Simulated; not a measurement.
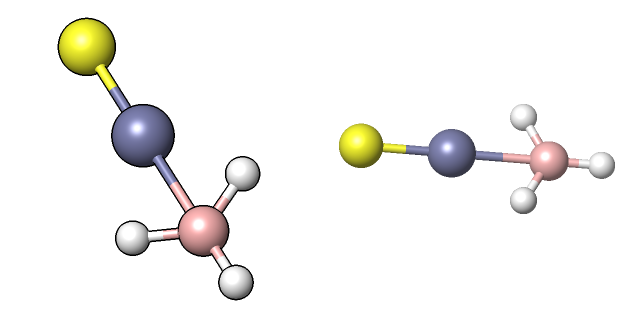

Two views of one molecule. Colours: boron pink, zinc blue, sulfur yellow, hydrogen white.

Which formula does it have?

Answer. BH3SZn, 6 atoms: 1 boron, 3 hydrogen, 1 sulfur and 1 zinc.

How many bonds of each kind are drawn?

Answer. 3 B–H, 1 B–Zn, 1 S–Zn. Sticks follow a distance rule.

More results for the same structure follow; atom numbers are the same in all pictures, views and colours differ. The computed structure is the end point of a PBE0-D4/def2-TZVP optimisation. No frequency run is at hand to confirm it as a minimum.

**Geometry**

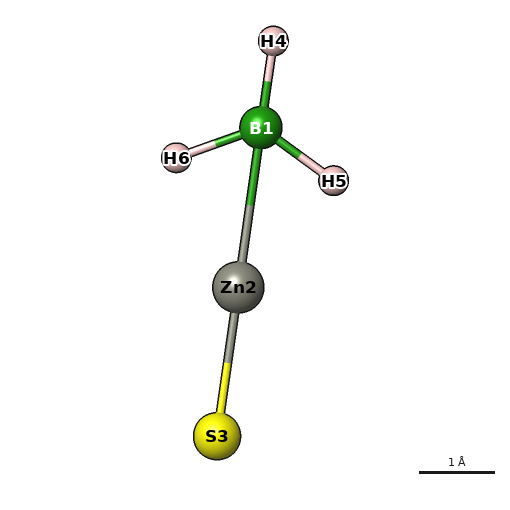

Atoms carry their numbers in the input. No frequency run is at hand to confirm it as a minimum.

Which bond is the longest?

Answer. B1–Zn2, 2.182 Å.

**Electronic properties**

No frequency run is at hand to confirm it as a minimum. Level of theory: RKS PBE0-D4/def2-TZVPP.

Computed properties:

- HOMO energy (Kohn–Sham orbital): −6.15 eV
- LUMO energy (Kohn–Sham orbital): −4.24 eV
- HOMO–LUMO gap: 1.92 eV

**Charges**

The questions are on Mulliken charges. No frequency run is at hand to confirm it as a minimum. Level of theory: RKS PBE0-D4/def2-TZVP.

List the Mulliken charges.

```csv
atom,value (e)
B1,−0.09
Zn2,0.11
S3,−0.42
H4,0.11
H5,0.15
H6,0.15
```

**Dipole moment**

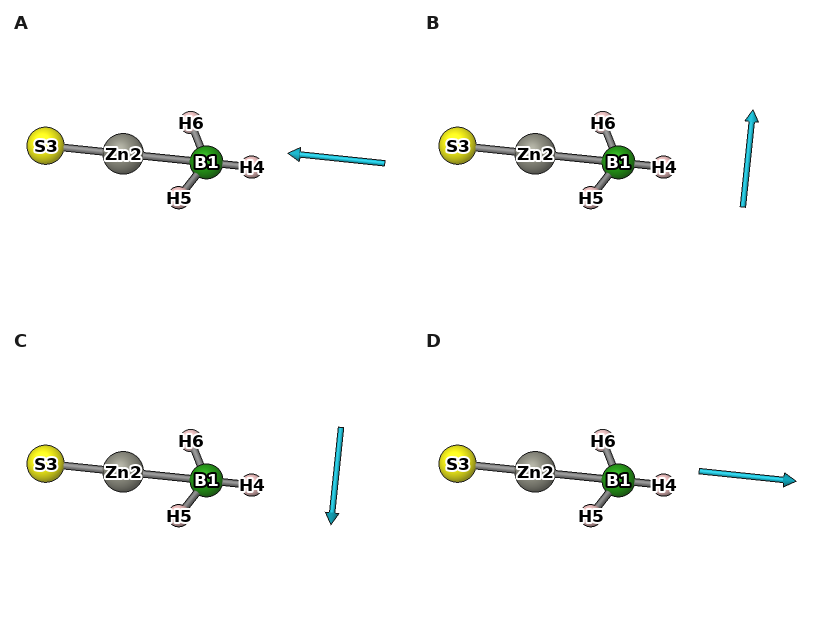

The same molecule four times, each with an arrow. No frequency run is at hand to confirm it as a minimum. Method: RKS PBE0-D4/def2-TZVP.

Which arrow points along the dipole moment, from the negative to the positive end?

Answer. D. The dipole moment is 6.80 D; it points from the side of S3 to the side of H4 (the outermost atoms at the two ends).

Mulliken values depend strongly on the basis set and can even reverse the polarity of a bond.

Wall times with 6 atoms in the input: PBE0-D4/def2-TZVPP, 3.5 s; PBE0-D4/def2-TZVP, 60 s. They ran on 2 threads of Arm Neoverse V2. Launch command: `dft run in.yaml --threads 2 --pin off --events-out ev --progress --plain --max-ram 4352MiB`. This isn't a like-for-like benchmark. The hosts were shared, and the program was a development build.
